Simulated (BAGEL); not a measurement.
# BSiH2Cl (SMILES B[Si]Cl): UHF/pcseg-1 (density fitting with svp-jkfit)

Aim: the vertical ionisation energy of BSiH2Cl at UHF/pcseg-1 (density fitting with svp-jkfit), from 2 runs. 

The calculation is run with BAGEL 1.2.2.

8 further runs of the same task are left out: 3 that didn't finish, 5 set aside as unsound or not needed.

## 1. Starting point

The species is BSiH2Cl (5 atoms), meant as a triplet with charge 0. As SMILES, `B[Si]Cl`. The coordinates come from a GFN2-xTB relaxation.

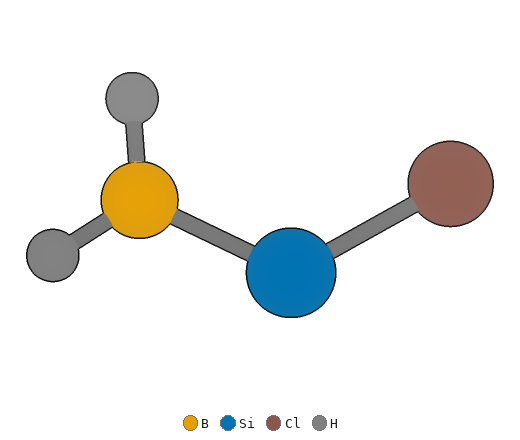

Viewed from a chosen angle; boron amber, silicon blue, chlorine brown, hydrogen grey.

## 2. The energy at UHF/pcseg-1 (density fitting with svp-jkfit)

Input file input.json:

```json
{ "bagel" : [

{
  "title" : "molecule",
  "basis" : "pcseg-1.json",
  "df_basis" : "svp-jkfit",
  "angstrom" : false,
  "geometry" : [
    { "atom" : "B", "xyz" : [    -1.27386438,     0.69534362,    -0.57166105 ] },
    { "atom" : "Si", "xyz" : [     0.63226457,    -2.04455139,     0.67567158 ] },
    { "atom" : "Cl", "xyz" : [     4.36789407,    -1.75795552,     1.81693387 ] },
    { "atom" : "H", "xyz" : [    -0.34861668,     2.70459493,    -0.73213659 ] },
    { "atom" : "H", "xyz" : [    -3.37767758,     0.40256836,    -1.18880781 ] }
  ]
},

{
  "title" : "uhf",
  "nopen" : 2
},

{
  "title" : "print",
  "file" : "orbitals.molden",
  "orbitals" : true
}

]}
```

The basis set pcseg-1 is read from a file made from the Basis Set Exchange's data (not shown).

Run with:

```
$ BAGEL_NUM_THREADS=1 BAGEL input.json > input.out
```

Log:

```text
* using 1 threads per process

  ===============================================================
  ===============================================================

  *** Geometry ***

  { "atom" : "B", "xyz" : [     -1.273864,      0.695344,     -0.571661 ] },
  { "atom" : "Si", "xyz" : [      0.632265,     -2.044551,      0.675672 ] },
  { "atom" : "Cl", "xyz" : [      4.367894,     -1.757956,      1.816934 ] },
  { "atom" : "H", "xyz" : [     -0.348617,      2.704595,     -0.732137 ] },
  { "atom" : "H", "xyz" : [     -3.377678,      0.402568,     -1.188808 ] },

  Number of auxiliary basis functions:      367

  Since a DF basis is specified, we compute 2- and 3-index integrals:
    o Being stored without compression. Storage requirement is 0.011 GB

  Number of basis functions:       60
  Number of electrons      :       38

    * METHOD: MOLECULE                             0.08

  *** Open-shell HF ***

  === Nuclear Repulsion ===
   108.0283273775

      * DIIS with orbital gradients will be used.

  === UHF iteration (pcseg-1.json) ===
      0       -774.04347568          0.02607951           0.03
      1       -774.14585779          0.01245787           0.03
      2       -774.16490785          0.00435266           0.03
      3       -774.16955223          0.00200818           0.03
      4       -774.17258171          0.00117776           0.03
      5       -774.17434505          0.00061045           0.03
      6       -774.17495582          0.00017852           0.03
      7       -774.17499435          0.00006009           0.03
      8       -774.17499940          0.00001896           0.03
      9       -774.17500031          0.00000764           0.03
     10       -774.17500052          0.00000282           0.03
     11       -774.17500055          0.00000097           0.03
     12       -774.17500056          0.00000053           0.03
     13       -774.17500056          0.00000033           0.03
     14       -774.17500056          0.00000019           0.03
     15       -774.17500056          0.00000012           0.03
     16       -774.17500056          0.00000005           0.03
     17       -774.17500056          0.00000002           0.03
     18       -774.17500056          0.00000001           0.03
    * SCF iteration converged.

    * S^2 (UHF) is 2.0063

    * Permanent dipole moment:
           (    0.574902,     0.157610,     0.149125) a.u.

    * METHOD: UHF                                  0.63

    * METHOD: PRINT                                0.01

  ===============================================================
```

Wall time 0.9 s (1 thread of AMD EPYC 9R45 (Zen 5), shared host); peak memory 0.079 GiB.

## 3. The doublet cation, same level

Input file calc.json:

```json
{ "bagel": [

{
  "title": "molecule",
  "basis": "pcseg-1.json",
  "df_basis": "svp-jkfit",
  "angstrom": false,
  "geometry": [
    { "atom": "B", "xyz": [    -1.27386438,     0.69534362,    -0.57166105 ] },
    { "atom": "Si", "xyz": [     0.63226457,    -2.04455139,     0.67567158 ] },
    { "atom": "Cl", "xyz": [     4.36789407,    -1.75795552,     1.81693387 ] },
    { "atom": "H", "xyz": [    -0.34861668,     2.70459493,    -0.73213659 ] },
    { "atom": "H", "xyz": [    -3.37767758,     0.40256836,    -1.18880781 ] }
  ]
},

{
  "title": "uhf",
  "charge": 1,
  "nopen": 1
},

{
  "title": "print",
  "file": "orbitals.molden",
  "orbitals": true
}

]}
```

The basis set pcseg-1 is read from a file made from the Basis Set Exchange's data (not shown).

Run with:

```
$ BAGEL_NUM_THREADS=1 BAGEL calc.json > calc.out
```

Log:

```text
* using 1 threads per process

  ===============================================================
  ===============================================================

  *** Geometry ***

  { "atom" : "B", "xyz" : [     -1.273864,      0.695344,     -0.571661 ] },
  { "atom" : "Si", "xyz" : [      0.632265,     -2.044551,      0.675672 ] },
  { "atom" : "Cl", "xyz" : [      4.367894,     -1.757956,      1.816934 ] },
  { "atom" : "H", "xyz" : [     -0.348617,      2.704595,     -0.732137 ] },
  { "atom" : "H", "xyz" : [     -3.377678,      0.402568,     -1.188808 ] },

  Number of auxiliary basis functions:      367

  Since a DF basis is specified, we compute 2- and 3-index integrals:
    o Being stored without compression. Storage requirement is 0.011 GB

  Number of basis functions:       60
  Number of electrons      :       38

    * METHOD: MOLECULE                             0.08

  *** Open-shell HF ***

  === Nuclear Repulsion ===
   108.0283273775

      * DIIS with orbital gradients will be used.

  === UHF iteration (pcseg-1.json) ===
      0       -773.66266695          0.03227899           0.03
      1       -773.78628630          0.01867531           0.03
      2       -773.81708828          0.00788031           0.03
      3       -773.82715943          0.00233756           0.03
      4       -773.83093922          0.00138860           0.03
      5       -773.83267722          0.00087036           0.03
      6       -773.83416047          0.00027237           0.03
      7       -773.83446025          0.00009673           0.03
      8       -773.83462905          0.00006680           0.03
      9       -773.83473424          0.00006512           0.03
     10       -773.83475837          0.00006563           0.03
     11       -773.83471967          0.00006435           0.03
     12       -773.83472676          0.00006355           0.03
     13       -773.83478004          0.00006227           0.03
     14       -773.83485640          0.00005364           0.03
     15       -773.83496517          0.00002946           0.03
     16       -773.83499363          0.00001371           0.03
     17       -773.83499998          0.00000916           0.03
     18       -773.83500141          0.00000756           0.03
     19       -773.83500159          0.00000572           0.03
     20       -773.83500165          0.00000385           0.03
     21       -773.83500183          0.00000267           0.03
     22       -773.83500194          0.00000205           0.03
     23       -773.83500206          0.00000148           0.03
     24       -773.83500215          0.00000091           0.03
     25       -773.83500218          0.00000053           0.03
     26       -773.83500218          0.00000034           0.03
     27       -773.83500219          0.00000023           0.03
     28       -773.83500219          0.00000015           0.03
     29       -773.83500219          0.00000010           0.03
     30       -773.83500219          0.00000008           0.03
     31       -773.83500219          0.00000008           0.03
     32       -773.83500219          0.00000008           0.03
     33       -773.83500219          0.00000005           0.03
     34       -773.83500219          0.00000003           0.03
     35       -773.83500219          0.00000003           0.03
     36       -773.83500219          0.00000002           0.03
     37       -773.83500219          0.00000001           0.03
     38       -773.83500219          0.00000001           0.03
    * SCF iteration converged.

    * S^2 (UHF) is 0.8276

    * Permanent dipole moment:
           (    1.773505,     0.327692,     0.496951) a.u.

    * METHOD: UHF                                  1.14

    * METHOD: PRINT                                0.01

  ===============================================================
```

It took 1.4 s on 1 thread of AMD EPYC 9R45 (Zen 5), shared host; peak memory 0.079 GiB.

## 4. What came out

Level: UHF/pcseg-1 (density fitting with svp-jkfit).

| quantity | value |
| --- | --- |
| triplet BSiH2Cl: total energy | -774.17500 Eh |
| triplet BSiH2Cl: dipole moment | 1.56 D |
| triplet BSiH2Cl: ⟨S²⟩ | 2.006 |
| doublet cation: total energy | -773.83500 Eh |
| doublet cation: ⟨S²⟩ | 0.828 |
| vertical ionisation energy (to the doublet cation) | 9.252 eV |

The vertical ionisation energy comes to 9.25 eV (213 kcal/mol).
